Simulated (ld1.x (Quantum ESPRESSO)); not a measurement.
# An RRKJ potential for mercury, from input to tests

Do these settings give a usable potential? It is generated, then checked for transferability, scattering, ghosts and hardness.

Method: ld1.x (Quantum ESPRESSO) 7.5, LDA (PW92), scalar-relativistic.

### Step 1. Starting point

Typed settings, in words:

| Property | Result |
| --- | --- |
| element | mercury (Hg, Z = 80) |
| type | norm-conserving RRKJ (Kleinman–Bylander form) |
| frozen core | [Xe] |
| valence charge | 26 |
| reference configuration | 4f14 5d10 6s2 6p0 |
| partial waves | 6p (bound, empty): rc 3.40 bohr; 5d (bound): rc 2.00 bohr; 4f (bound): rc 0.85 bohr; 6s (bound): rc 2.10 bohr |
| local potential | the s channel |
| core correction | not asked for |

An earlier all-electron run gives the scale for the radii.

All-electron outer shells of the reference configuration (LDA (PW92), scalar-relativistic, ld1.x):

```tsv
shell	level (eV)	outermost node (bohr)	outermost maximum (bohr)
5s	-118.56	0.47	0.82
4f	-96.33	–	0.37
5p	-66.76	0.51	0.92
5d	-10.07	0.55	1.17
6s	-7.13	1.08	2.21
6p	-1.18	1.27	3.26
```

### Step 2. Generating the potential

The input, Hg.in:

```
 &input
   title='Hg', zed=80., rel=1, dft='PW', iswitch=3,
   config='[Xe] 4f14 5d10 6s2 6p0',
   nld=4, rlderiv=3.70, eminld=-9.0, emaxld=5.0, deld=0.04
 /
 &inputp
   pseudotype=2, tm=.false., lloc=0,
   nlcc=.false.,
   file_pseudopw='Hg.UPF', file_wfcaegen='ae.wfc', file_wfcncgen='nc.wfc', file_beta='beta', file_chi='chi'
 /
4
6P  2  1   0.00   0.00  3.40  3.40  0.0
5D  3  2  10.00   0.00  2.00  2.00  0.0
4F  4  3  14.00   0.00  0.85  0.85  0.0
6S  1  0   2.00   0.00  2.10  2.10  0.0
 &test
   configts(1)='4f14 5d10 6s2 6p0'
 /
```

Started as:

```bash
$ ld1.x < Hg.in > Hg.out
```

Output in Hg.out (without the banner and most projector matrices):

```text
     Program LD1 v.7.5
     --------------------------- All-electron run ----------------------------

     Hg
     scalar relativistic calculation

     atomic number is 80.00
     dft =PW   lsd =0 sic =0 latt =0  beta=0.20 tr2=1.0E-14
     Exchange-correlation= PW
                           (   1   4   0   0   0   0   0)
     mesh =1279 r(mesh) =  98.78773 a.u. xmin = -7.00 dx = 0.01250
     1 Ry =  13.60569312 eV, c = 137.03599908

     n l     nl                  e(Ry)          e(Ha)          e(eV)
     1 0     1S 1( 2.00)     -6109.3419     -3054.6709    -83121.8307
     2 0     2S 1( 2.00)     -1082.8636      -541.4318    -14733.1098
     2 1     2P 1( 6.00)      -934.0125      -467.0063    -12707.8875
     3 0     3S 1( 2.00)      -256.9416      -128.4708     -3495.8682
     3 1     3P 1( 6.00)      -213.9488      -106.9744     -2910.9215
     4 0     4S 1( 2.00)       -56.4431       -28.2215      -767.9468
     4 1     4P 1( 6.00)       -42.3458       -21.1729      -576.1441
     3 2     3D 1(10.00)      -168.6771       -84.3386     -2294.9695
     5 0     5S 1( 2.00)        -8.7139        -4.3570      -118.5589
     5 1     5P 1( 6.00)        -4.9068        -2.4534       -66.7605
     4 2     4D 1(10.00)       -25.6277       -12.8139      -348.6826
     4 3     4F 1(14.00)        -7.0798        -3.5399       -96.3250
     5 2     5D 1(10.00)        -0.7401        -0.3700       -10.0691
     6 0     6S 1( 2.00)        -0.5239        -0.2620        -7.1283
     6 1     6P 1( 0.00)        -0.0870        -0.0435        -1.1835

     final scf error:  6.2E-15 reached in  37 iterations

     Etot =  -39223.948284 Ry,  -19611.974142 Ha, -533669.003419 eV

     Ekin =   44033.233741 Ry,   22016.616871 Ha,  599102.665495 eV
     Encl =  -97747.019435 Ry,  -48873.509717 Ha,-1329915.950119 eV
     Eh   =   15209.060212 Ry,    7604.530106 Ha,  206929.805929 eV
     Exc  =    -719.222802 Ry,    -359.611401 Ha,   -9785.524725 eV

     normalization and overlap integrals

     s(1S/1S) =  1.000000  <r> =   0.0166  <r2> =    0.0004  r(max) =   0.0102
     s(2S/2S) =  1.000000  <r> =   0.0700  <r2> =    0.0058  r(max) =   0.0589
     s(2P/2P) =  1.000000  <r> =   0.0633  <r2> =    0.0049  r(max) =   0.0488
     s(3S/3S) =  1.000000  <r> =   0.1808  <r2> =    0.0374  r(max) =   0.1662
     s(3P/3P) =  1.000000  <r> =   0.1822  <r2> =    0.0385  r(max) =   0.1662
     s(4S/4S) =  1.000000  <r> =   0.3995  <r2> =    0.1801  r(max) =   0.3746
     s(4P/4P) =  1.000000  <r> =   0.4258  <r2> =    0.2060  r(max) =   0.3938
     s(3D/3D) =  1.000000  <r> =   0.1651  <r2> =    0.0319  r(max) =   0.1361
     s(5S/5S) =  1.000000  <r> =   0.9003  <r2> =    0.9094  r(max) =   0.8232
     s(5P/5P) =  1.000000  <r> =   1.0386  <r2> =    1.2205  r(max) =   0.9212
     s(4D/4D) =  1.000000  <r> =   0.4492  <r2> =    0.2331  r(max) =   0.4037
     s(4F/4F) =  1.000000  <r> =   0.4826  <r2> =    0.2811  r(max) =   0.3653
     s(5D/5D) =  1.000000  <r> =   1.5013  <r2> =    2.6962  r(max) =   1.1682
     s(6S/6S) =  1.000000  <r> =   2.6781  <r2> =    8.2411  r(max) =   2.2100
     s(6P/6P) =  1.000000  <r> =   4.3611  <r2> =   22.8725  r(max) =   3.2559

     ------------------------ End of All-electron run ------------------------

     --------------------- Generating NC pseudopotential ---------------------

      Generating local pot.: lloc=0, matching radius rcloc =   2.1000

      Wfc   6P  rcut= 3.380  Estimated cut-off energy=       15.23 Ry
      This function has    0 nodes for 0 < r <    3.380

      Wfc   5D  rcut= 2.000  Estimated cut-off energy=       59.08 Ry
      This function has    0 nodes for 0 < r <    2.000

      Wfc   4F  rcut= 0.855  Estimated cut-off energy=      411.69 Ry
      This function has    0 nodes for 0 < r <    0.855

     ------------------- End of pseudopotential generation -------------------

     [... the all-electron block is printed once more ...]


     Computing logarithmic derivative in   3.71264

       Warning: n=4, l=3 expected 0 nodes, found 1
       Setting wfc to zero for this iteration
       (This warning will only be printed once per wavefunction)

     Computing logarithmic derivative in   3.71264
     Computing the partial wave expansion
       no projector for channel:   0
     R is outside the sphere for l=    1 j= 0.00
     R is outside the sphere for l=    2 j= 0.00
     R is outside the sphere for l=    3 j= 0.00

     ---------------------- Testing the pseudopotential ----------------------

     Hg
     scalar relativistic calculation

     atomic number is 80.00   valence charge is 26.00
     dft =PW   lsd =0 sic =0 latt =0  beta=0.20 tr2=1.0E-14
     mesh =1279 r(mesh) =  98.78773 xmin = -7.00 dx = 0.01250

     n l     nl             e AE (Ry)        e PS (Ry)    De AE-PS (Ry)
     4 3     4F   1(14.00)       -7.07976       -7.07976        0.00000
     3 2     5D   1(10.00)       -0.74006       -0.74006        0.00000
     1 0     6S   1( 2.00)       -0.52392       -0.52392        0.00000
     2 1     6P   1( 0.00)       -0.08699       -0.08699        0.00000

     eps = 1.7E-15  iter = 12

     Etot =  -39223.948284 Ry,  -19611.974142 Ha, -533669.003419 eV
     Etotps =  -733.824505 Ry,    -366.912253 Ha,   -9984.191023 eV

     Ekin =    1014.731094 Ry,     507.365547 Ha,   13806.119862 eV
     Encl =   -1148.446113 Ry,    -574.223057 Ha,  -15625.405384 eV
     Ehrt =     644.550027 Ry,     322.275014 Ha,    8769.549870 eV
     Ecxc =     -57.456219 Ry,     -28.728109 Ha,    -781.731683 eV
     Epseu=   -1187.203294 Ry,    -593.601647 Ha,  -16152.723688 eV

     ---------------------- End of pseudopotential test ----------------------
```

It took 2.9 s on 1 thread of Neoverse-V1, shared host. (Generation and the later configuration tests together.)

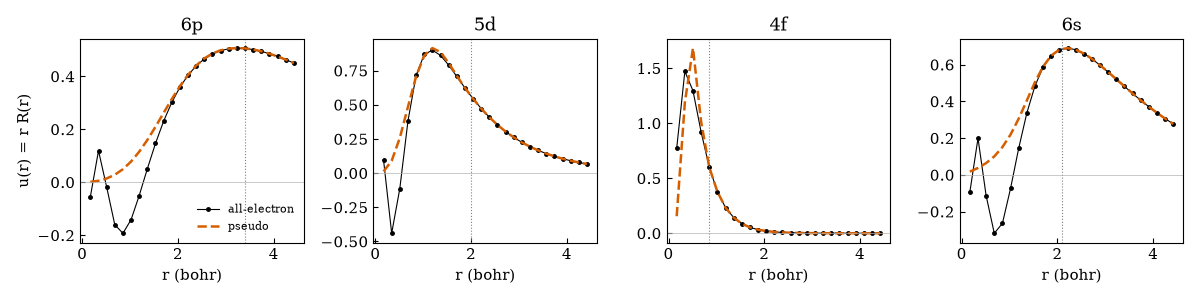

Bound waves of the atom and their pseudo partners (6p, 5d, 4f, 6s), with the matching radii dotted. The curves join 26 sampled radii, too few to resolve the innermost nodes.

(Part 1 of 2 ends here.)
